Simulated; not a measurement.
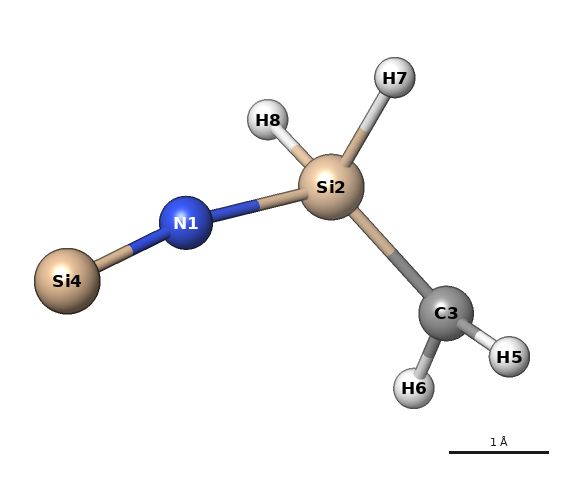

Atoms carry their numbers in the input. State: charge −1, singlet. Computed geometry: PBE-D4/def2-SVPD optimisation. No frequency run is at hand to confirm it as a minimum.

Give the bond lengths.

| bond | length (Å) |
| --- | --- |
| N1–Si2 | 1.814 |
| N1–Si4 | 1.601 |
| Si2–C3 | 1.788 |
| Si2–H7 | 1.526 |
| Si2–H8 | 1.526 |
| C3–H5 | 1.108 |
| C3–H6 | 1.108 |

The calculation behind this (8 atoms in its input) took 16 s (wall time) on 2 threads of Arm Neoverse V2. The host was shared, so the time is rough. The program was a development build.
